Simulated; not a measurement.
# Random alloy of the diamond Si-Ge line, x = 0.625 (64 atoms): relaxation and levels of theory

Which bonds does the relaxation leave, and how do the Kohn-Sham gap, forces and pressure change with k-mesh and functional?

Calculated with an electronic-structure code: Kohn-Sham DFT, PBE, PAW (set soft_2), plane waves; cutoff 420 eV, Γ point, fermi-dirac smearing of 0.025 eV.

**The cell**

The cell holds 64 atoms: 40 Ge and 24 Si. Cell: a = 11.302 Å, b = 11.302 Å, c = 11.302 Å, α = 90.0°, β = 90.0°, γ = 90.0°. It derives from Si (diamond Si-Ge) and Ge, repeated 2×2×2. Diamond Si-Ge: 64 atoms, 40 of 64 Si sites given to Ge at random, cell and internal coordinates interpolated linearly between the end members (Vegard's rule); not relaxed, displaced by a Gaussian of 0.02 Å. Lattice constants are starting values near those of PBE.

Cell and atoms were relaxed with PBE. The walk converged after 4 steps by the program's count, with a largest force component of 0.00241 eV/Å; it began at an r.m.s. force component of 0.37 eV/Å. The edges went from 11.302, 11.302, 11.302 to 11.290, 11.290, 11.288 Å, and the volume from 22.556 to 22.481 Å³ an atom (-0.3 %).

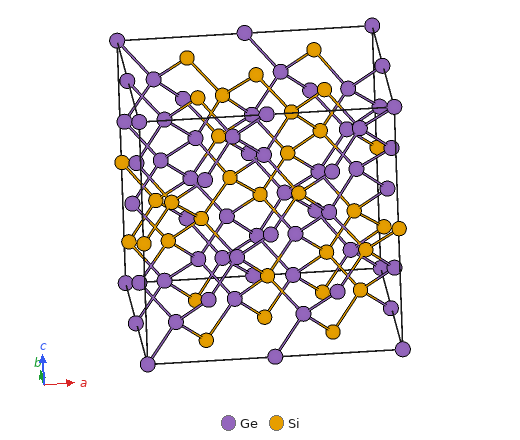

The relaxed cell. Bonds to atoms that aren't drawn are left out. Some periodic images of atoms are drawn too.

The input of the reference single point:

```yaml
crystal:
  lattice:
    - [11.29005, -0.00064, -0.0007]
    - [-0.00064, 11.28959, 0.0004]
    - [-0.0007, 0.0004, 11.28793]
  atoms:
    - { symbol: Ge, position: [0.00016, 0.99915, 0.0007] }
    - { symbol: Ge, position: [0.12592, 0.12789, 0.12458] }
    - { symbol: Ge, position: [0.9977, 0.25204, 0.25278] }
    - { symbol: Si, position: [0.12558, 0.37248, 0.37751] }
    [... 58 atom lines left out ...]
    - { symbol: Ge, position: [0.75051, 0.74298, 0.49984] }
    - { symbol: Ge, position: [0.87737, 0.87743, 0.62137] }
kpoints:
  mp_grid: { grid: [1, 1, 1] }
hamiltonian:
  xc: pbe
scf:
  occupations: { method: fermi_dirac, width: 0.025 }
output:
  forces: true
  stress: true
  populations: true
  dos:
    method: { smearing: { sigma: 0.08 } }
    de: 0.05
    projected: { site_lists: { Ge: [Ge], Si: [Si] } }
  eigenvalues: true
  write_density: true
  write_potential: true
  volumetric_format: npy
```

**Bonds after relaxation**

Bonds by pair of elements; cutoffs follow the first minimum of g(r), held within bounds set by covalent radii, and pairs that aren't listed don't count as bonded:

| pair A-B | cutoff (Å) | bonds | mean length (Å) | spread (Å) | shortest (Å) | B about A | A about B |
| --- | --- | --- | --- | --- | --- | --- | --- |
| Ge-Ge | 2.88 | 51 | 2.48 | 0.008 | 2.46 | 2.55 | 2.55 |
| Ge-Si | 2.83 | 58 | 2.43 | 0.011 | 2.41 | 1.45 | 2.42 |
| Si-Si | 2.83 | 19 | 2.39 | 0.008 | 2.38 | 1.58 | 1.58 |

How many atoms have how many bonded neighbours:

| element | mean | 4 |
| --- | --- | --- |
| Ge | 4 | 40 |
| Si | 4 | 24 |

**Levels of theory**

Single points at the relaxed geometry:

| functional | k-mesh | Kohn-Sham gap (eV) | pressure (GPa) | r.m.s. force component (eV/Å) | SCF cycles | time |
| --- | --- | --- | --- | --- | --- | --- |
| PBE | 1×1×1 | 0.408 | -0.01 | 0.001 | 9 | 25 s |
| PBE | 2×2×2 | 0.414 | -0.25 | 0.014 | 9 | 4 min |
| HSE06 | 1×1×1 | 1.099 | -2.15 | 0.031 | 26 | 7.2 min |
| r2SCAN | 1×1×1 | 0.674 | -2.39 | 0.035 | 8 | 57 s |
| PBEsol | 1×1×1 | 0.333 | -2.48 | 0.024 | 9 | 23 s |

The gap is that between the highest filled and lowest empty Kohn-Sham level on the run's k-points. Cutoffs: 420 eV for PBE, HSE06 and PBEsol; 500 eV for r2SCAN. Times come from shared hosts and are rough.

**Findings**

The Kohn-Sham gap is 0.41 eV with PBE on the 1×1×1 mesh and 0.41 eV on 2×2×2. On the 1×1×1 mesh HSE06 changes the gap by +0.69 eV against PBE. Carrying that shift over to the 2×2×2 mesh gives 0.41 + 0.69 = 1.11 eV, an estimate that takes the shift to be alike at all k-points. On the reference's mesh the gap changes with r2SCAN by +0.27 eV and PBEsol by -0.08 eV. Against the reference the pressure changes with HSE06 by -2.1 GPa, r2SCAN by -2.4 GPa and PBEsol by -2.5 GPa; a negative change means a smaller volume than PBE would take. The denser mesh moves the energy by -120.2 meV/atom and the pressure by -0.24 GPa, so the reference mesh, on which the relaxation ran, isn't converged.

Limits: All single points share the geometry relaxed with PBE. One random arrangement of the atoms on their sites. In some runs the program notes that it cut back its work space to fit the memory limit, the exchange threshold is loose for the stress and the SCF threshold is loose for the stress. Spin–orbit coupling is left out; it splits the top valence bands of compounds with Ge, As, Se, Sb or Te and narrows their gaps.

Wall times in the study that this comes from, which may hold more runs than are used here (Si3Ge5, 64 atoms), all on 4 threads of Arm Neoverse V1, shared host:

| run | level | k-mesh | cutoff | wall time |
| --- | --- | --- | --- | --- |
| SCF | PBE | 1×1×1 | 420 eV | 14 s |
| cell relaxation | PBE | 1×1×1 | 420 eV | 63 s |
| SCF and DOS | PBE | 1×1×1 | 420 eV | 25 s |
| SCF and DOS | PBE | 2×2×2 | 420 eV | 4 min |
| SCF and DOS | HSE06 | 1×1×1 | 420 eV | 7.2 min |
| SCF and DOS | r2SCAN | 1×1×1 | 500 eV | 57 s |
| SCF and DOS | PBEsol | 1×1×1 | 420 eV | 23 s |

[Logs are printed without paths, hosts, clocks, repeated set-up lines and the standing remarks that a program may print on its own settings, such as how far it seeks lower states.]

[Hosts, paths, dates, database ids (printed as entryN), source tags and the programs' standing remarks are cut or masked in the printed files.]
